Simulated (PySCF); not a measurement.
# Atomic calculation, with input and output: Tc²⁺

- system: Tc²⁺, configuration 1s2 2s2 2p6 3s2 3p6 3d10 4s2 4p6 4d4 5p1, multiplicity 6.
- method: unrestricted CAM-B3LYP, x2c-TZVPPall plus 1 even-tempered diffuse shell per l, spin-free X2C-1e, Gaussian nucleus (PySCF)

**Input**
```python
from pyscf import gto, scf, dft, mp, cc
import basis_set_exchange as bse
mol = gto.M(atom="Tc 0 0 0", charge=2, spin=5, symmetry="D2h",
            basis=gto.basis.parse(bse.get_basis("x2c-TZVPPall", elements=["Tc"], fmt="nwchem", augment_diffuse=1)),
            nucmod="G")
mf = dft.UKS(mol, xc="CAMB3LYP").sfx2c1e()
mf.irrep_nelec = {'Ag': (7, 6), 'B1g': (2, 1), 'B2g': (2, 1), 'B3g': (2, 1), 'B1u': (4, 3), 'B2u': (3, 3), 'B3u': (3, 3)}
mf.kernel()
```

The script is an equivalent of what the driver set up; the driver started from orbitals of its own, so the log can be shorter than this script's would be, and it computed the properties (radii, ⟨L²⟩, response) afterwards. It held the occupations shell by shell, which the script's counts by irreducible representation don't always enforce.

Hardware: 1 CPU thread, shared host.

**Log (extracts)**
```
damping factor = 0
level_shift factor = 0
DIIS = <class 'pyscf.scf.diis.CDIIS'>
diis_start_cycle = 1
diis_space = 10
diis_damp = 0
SCF conv_tol = 1e-09
SCF conv_tol_grad = None
number electrons alpha = 23  beta = 18
XC functionals = CAMB3LYP
    T. Yanai, D. P. Tew, and N. C. Handy.,  Chem. Phys. Lett. 393, 51 (2004)
cycle= 1 E= -4284.27414879678  delta_E= -0.0099  |g|= 0.0447  |ddm|= 0.153
cycle= 2 E= -4284.27434280569  delta_E= -0.000194  |g|= 0.0125  |ddm|= 0.0274
cycle= 3 E= -4284.27435393006  delta_E= -1.11e-05  |g|= 0.00156  |ddm|= 0.00619
cycle= 4 E= -4284.27435485195  delta_E= -9.22e-07  |g|= 0.000586  |ddm|= 0.00328
cycle= 5 E= -4284.27435495167  delta_E= -9.97e-08  |g|= 3.87e-05  |ddm|= 0.000786
cycle= 6 E= -4284.27435495422  delta_E= -2.56e-09  |g|= 4.18e-06  |ddm|= 0.000211
cycle= 7 E= -4284.27435495425  delta_E= -2.64e-11  |g|= 5.41e-07  |ddm|= 1.69e-05
converged SCF energy = -4284.27435495425  <S^2> = 8.7505895  2S+1 = 6.0001965
```

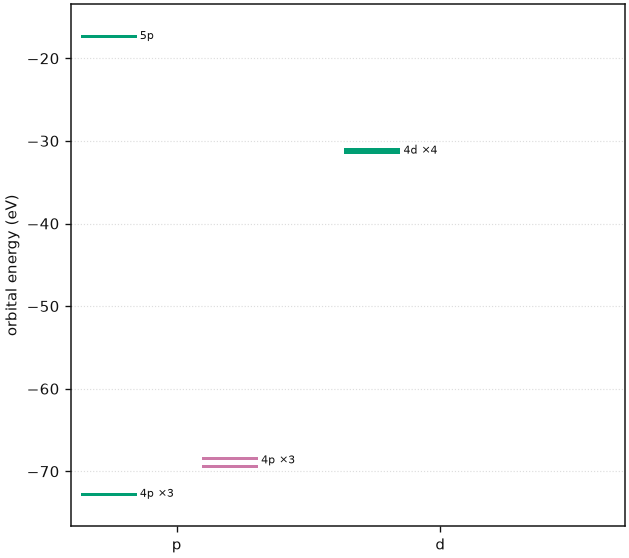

*Orbital energies of the mean field, from the top down to −72.8 eV, by angular momentum, α spin at the left of each column and β at the right; ×n counts the orbitals under one label. Empty levels that the record names by l alone aren't drawn.*

The highest filled orbital is 5p α at −17.3 eV, the lowest empty one d α at −24.1 eV.

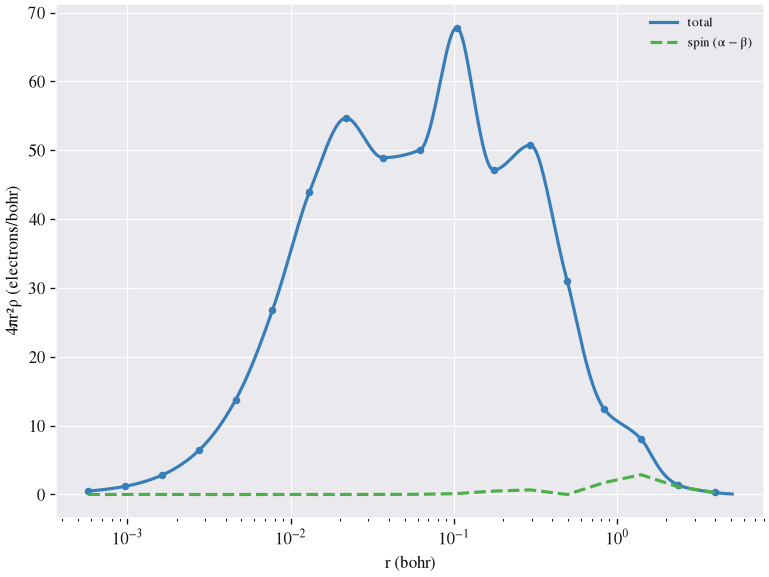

*Spherically averaged radial density 4πr²ρ of the mean field and its spin part; markers are the stored points, which are sparse, and the line is a monotone interpolation between them.*

The largest stored value is 67.8 electrons/bohr at r = 0.10 bohr. Root-mean-square radii of the shells: 3s 0.444, 3p 0.448, 4s 1.12, 4p 1.24, 4d 1.67, 5p 3.42 bohr.

**Key numbers**

```
      quantity                   value
       outcome               converged
  total energy      −4284.2744 hartree
          ⟨S²⟩                   8.751
          ⟨L²⟩                    8.01
SCF iterations                       7
      CPU time  90 s (integrals apart)
```

**Remarks**

The driver held the occupations shell by shell, and empty d and s levels lie below the filled 5p. Radii and densities are those of the two-component orbitals, without the picture-change correction, so the innermost s shells come out slightly too small (about 1 % for 1s near Z = 40, more for heavier atoms). This is not the ground configuration of the species. ⟨L²⟩ departs from that of the intended term, so the determinant mixes terms. Limits: unstable response matrix: no polarizability.
